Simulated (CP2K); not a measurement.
# C2H7ClGaO− (SMILES C[O][GaH2-][CH2]Cl) at IPEA1-xTB

Aim: the energy difference between two shapes of C2H7ClGaO− at IPEA1-xTB, from 2 runs. 

Program for the calculation: CP2K 2026.2.

1 further run of the same task is left out (it didn't finish).

### Step 1. The structure to begin with

The species is C2H7ClGaO− (12 atoms), meant as a singlet with charge -1. SMILES: `C[O][GaH2-][CH2]Cl`. Geometry: a GFN2-xTB relaxation, a rough one for these elements and not checked as a minimum. This is one conformer, not always the lowest.

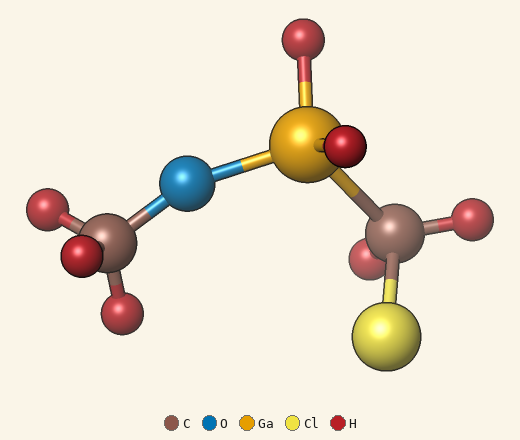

Viewed from a chosen angle; carbon brown, oxygen blue, gallium amber, chlorine yellow, hydrogen red.

### Step 2. Energy and gradient at IPEA1-xTB

Input file calc.inp:

```
&FORCE_EVAL
  METHOD Quickstep
  &DFT
    CHARGE -1
    &QS
      METHOD XTB
      EPS_DEFAULT 1.0E-10
      &XTB
        GFN_TYPE TBLITE
        &TBLITE
          METHOD IPEA1
        &END
        CHECK_ATOMIC_CHARGES F
      &END
    &END
    &POISSON
      PERIODIC NONE
      POISSON_SOLVER ANALYTIC
    &END
    &SCF
      SCF_GUESS ATOMIC
      EPS_SCF 1.0E-06
      MAX_SCF 150
      ADDED_MOS 4
      &DIAGONALIZATION
        ALGORITHM STANDARD
      &END
      &MIXING
        METHOD DIRECT_P_MIXING
        ALPHA 0.4
      &END
      &SMEAR ON
        METHOD FERMI_DIRAC
        ELECTRONIC_TEMPERATURE [K] 300
      &END
    &END
    &PRINT
      &MOMENTS
        PERIODIC F
        REFERENCE COM
        MAX_MOMENT 1
      &END
      &MO ON
        ENERGIES T
        OCCUPATION_NUMBERS T
        NDIGITS 6
        &EACH
          QS_SCF 0
        &END
        ADD_LAST NUMERIC
      &END
      &HIRSHFELD OFF
      &END
    &END
  &END
  &SUBSYS
    &CELL
      ABC 12.4 10.9 12.7
      PERIODIC NONE
    &END
    &COORD
      C      4.666505     5.962320     7.945840
      O      5.993065     6.035620     7.556880
      Ga     7.501845     5.689670     6.725200
      C      7.170735     5.529740     4.691690
      Cl     6.273975     3.979330     4.756200
      H      4.346125     6.920240     8.386220
      H      4.001145     5.743160     7.099070
      H      4.512805     5.178130     8.701220
      H      8.398855     6.920670     7.079850
      H      8.123975     4.342330     7.221040
      H      7.997545     5.344820     3.998780
      H      6.489265     6.230890     4.194770
    &END
  &END
  &PRINT
    &FORCES ON
    &END
  &END
&END
&GLOBAL
  PROJECT_NAME calc
  RUN_TYPE ENERGY_FORCE
  PRINT_LEVEL MEDIUM
&END
```

Started as:

```console
$ OMP_NUM_THREADS=1 cp2k.psmp -i calc.inp -o calc.out
```

The program printed (excerpt; [...] marks lines left out):

```text
CP2K| version string:                                       CP2K version 2026.2
[...]
 GLOBAL| Method name                                                        CP2K
[...]
 GLOBAL| Run type                                                   ENERGY_FORCE
[...]
                             - Atoms:                                         12
[...]
                             - Spherical basis functions:                     47
[...]
 Number of electrons:                                                         32
[...]
  *** SCF run converged in    18 steps ***
[...]
  Fermi energy:                                                -0.13377839480147
[...]
 TB_DIPOLE| Moment [Debye]         -1.02812282      -0.41219036      -1.68645152
 TB_DIPOLE| Derivative [a.u.]       0.00000000       0.00000000       0.00000000
[...]
 ENERGY| Total FORCE_EVAL ( QS ) energy [hartree]            -19.626142800127283
 FORCES| Atomic forces [hartree/bohr]
 FORCES|   Atom     x               y               z               |f|
 FORCES|      1  5.31041507E-03 -3.08257005E-04 -2.27431988E-03   5.78515873E-03
 FORCES|      2 -1.37501684E-02  1.07505774E-02  1.03341853E-02   2.02839205E-02
 FORCES|      3  3.62663947E-02  2.74055684E-03 -3.60859525E-03   3.65483788E-02
 FORCES|      4 -1.62642723E-03  5.14837318E-03  9.94353435E-03   1.13148083E-02
 FORCES|      5 -1.15191569E-02 -1.42390737E-02 -1.53908328E-02   2.39232090E-02
 FORCES|      6 -2.55409035E-03 -2.45623174E-03 -6.63704012E-05   3.54412992E-03
 FORCES|      7 -4.98862218E-03 -6.81700528E-04 -9.96521539E-04   5.13265253E-03
 FORCES|      8 -3.52078449E-03 -1.16598087E-03  1.66725858E-03   4.06634799E-03
 FORCES|      9 -8.72276225E-04 -8.22334582E-04  8.22607194E-04   1.45388534E-03
 FORCES|     10 -2.74811277E-03  3.85247391E-03 -9.10577885E-04   4.81900728E-03
 FORCES|     11 -1.30294818E-03  1.72622527E-04  1.11673590E-03   1.72469464E-03
 FORCES|     12  1.30577705E-03 -2.99102540E-03 -6.37103599E-04   3.32523498E-03
 FORCES| Sum    -1.92771146E-16 -1.15359111E-16  3.14418630E-17
[...]
```

It took 1.1 s on 1 thread of Intel Xeon 6975P-C (Granite Rapids), shared host; peak memory 0.19 GiB.

### Step 3. The distorted shape, same level

Input file molecule.inp:

```
&GLOBAL
 PROJECT_NAME molecule
 RUN_TYPE ENERGY_FORCE
 PRINT_LEVEL MEDIUM
&END GLOBAL
&FORCE_EVAL
 METHOD Quickstep
 &DFT
  CHARGE -1
  &QS
   METHOD XTB
   EPS_DEFAULT 1.0E-10
   &XTB
    GFN_TYPE TBLITE
    &TBLITE
     METHOD IPEA1
    &END TBLITE
    CHECK_ATOMIC_CHARGES F
   &END XTB
  &END QS
  # no periodic images
  &POISSON
   PERIODIC NONE
   POISSON_SOLVER ANALYTIC
  &END POISSON
  # self-consistent field
  &SCF
   SCF_GUESS ATOMIC
   EPS_SCF 1.0E-06
   MAX_SCF 150
   ADDED_MOS 4
   &DIAGONALIZATION
    ALGORITHM STANDARD
   &END DIAGONALIZATION
   &MIXING
    METHOD DIRECT_P_MIXING
    ALPHA 0.4
   &END MIXING
   &SMEAR ON
    METHOD FERMI_DIRAC
    ELECTRONIC_TEMPERATURE [K] 300
   &END SMEAR
  &END SCF
  # extra output
  &PRINT
   &MOMENTS
    PERIODIC F
    REFERENCE COM
    MAX_MOMENT 1
   &END MOMENTS
   &MO ON
    ENERGIES T
    OCCUPATION_NUMBERS T
    NDIGITS 6
    &EACH
     QS_SCF 0
    &END EACH
    ADD_LAST NUMERIC
   &END MO
   &HIRSHFELD OFF
   &END HIRSHFELD
  &END PRINT
 &END DFT
 &SUBSYS
  &CELL
   ABC 12.5 11.1 13
   PERIODIC NONE
  &END CELL
  &COORD
   C      4.835180     6.029965     8.115764
   O      6.075735     6.042062     7.672196
   Ga     7.537067     5.798151     6.730142
   C      7.316385     5.625620     4.743846
   Cl     6.471473     4.005338     4.825358
   H      4.505885     7.094662     8.378476
   H      3.975325     5.810747     7.115472
   H      4.779234     5.259126     8.984786
   H      8.524675     7.048666     7.194980
   H      8.265790     4.418407     7.283132
   H      8.132007     5.415127     4.015214
   H      6.614617     6.304139     4.436278
  &END COORD
 &END SUBSYS
 # extra output
 &PRINT
  &FORCES ON
  &END FORCES
 &END PRINT
&END FORCE_EVAL
```

Started as:

```console
$ OMP_NUM_THREADS=1 cp2k.psmp -i molecule.inp > molecule.out 2>&1
```

The program printed (excerpt; [...] marks lines left out):

```text
CP2K| version string:                                       CP2K version 2026.2
[...]
 GLOBAL| Method name                                                        CP2K
[...]
 GLOBAL| Run type                                                   ENERGY_FORCE
[...]
                             - Atoms:                                         12
[...]
                             - Spherical basis functions:                     47
[...]
 Number of electrons:                                                         32
[...]
  *** SCF run converged in    18 steps ***
[...]
  Fermi energy:                                                -0.13052153884406
[...]
 TB_DIPOLE| Moment [Debye]         -0.92910799      -0.26854226      -2.14141425
 TB_DIPOLE| Derivative [a.u.]       0.00000000       0.00000000       0.00000000
[...]
 ENERGY| Total FORCE_EVAL ( QS ) energy [hartree]            -19.566226193366742
 FORCES| Atomic forces [hartree/bohr]
 FORCES|   Atom     x               y               z               |f|
 FORCES|      1 -7.55538862E-02  8.69275407E-05 -3.59286689E-02   8.36616192E-02
 FORCES|      2  2.80546842E-02  6.62194684E-03 -9.49211651E-03   3.03482415E-02
 FORCES|      3  7.89130130E-02 -2.24744067E-03  3.54549002E-02   8.65411149E-02
 FORCES|      4  4.52774098E-02 -5.56273806E-02  1.96109742E-02   7.43575122E-02
 FORCES|      5 -1.01033096E-02 -3.12177801E-03 -1.55737222E-02   1.88245368E-02
 FORCES|      6  1.16604750E-03 -3.37995928E-02  9.86582155E-03   3.52293425E-02
 FORCES|      7  4.94514798E-02 -3.13249781E-05  7.46483047E-02   8.95422762E-02
 FORCES|      8 -2.33587324E-02  3.17157767E-02 -3.26390635E-02   5.11549542E-02
 FORCES|      9 -1.89234709E-02 -1.83949495E-02 -7.96326588E-03   2.75660211E-02
 FORCES|     10 -1.43032658E-02  2.41273184E-02 -8.33111542E-03   2.92595008E-02
 FORCES|     11 -1.61554153E-02  1.36111144E-02  1.16328585E-02   2.41160377E-02
 FORCES|     12 -4.44645541E-02  3.70593827E-02 -4.12849067E-02   7.10980867E-02
 FORCES| Sum     1.38777878E-16 -1.24900090E-16  1.87350135E-16
[...]
```

It took 0.95 s on 1 thread of Intel Xeon 6975P-C (Granite Rapids), shared host; peak memory 0.19 GiB.

### Step 4. Results

Level: IPEA1-xTB.

| quantity | value |
| --- | --- |
| first shape: total energy | -19.62614 Eh |
| first shape: HOMO energy | -7.36 eV |
| first shape: LUMO energy | -2.76 eV |
| first shape: HOMO–LUMO gap | 4.60 eV |
| first shape: largest force on an atom | 1.879 eV/Å |
| distorted shape: total energy | -19.56623 Eh |
| distorted shape: HOMO energy | -7.40 eV |
| distorted shape: LUMO energy | -2.67 eV |
| distorted shape: HOMO–LUMO gap | 4.73 eV |
| distorted shape: largest force on an atom | 4.604 eV/Å |
| energy change with the atoms displaced | 1.630 eV |

With the atoms displaced the energy rises by 1.63 eV (157 kJ/mol). The first shape isn't relaxed at this level, so the change isn't measured from a minimum. The largest force (first shape) is 1.88 eV/Å: the shape isn't a stationary point for this species at this level.
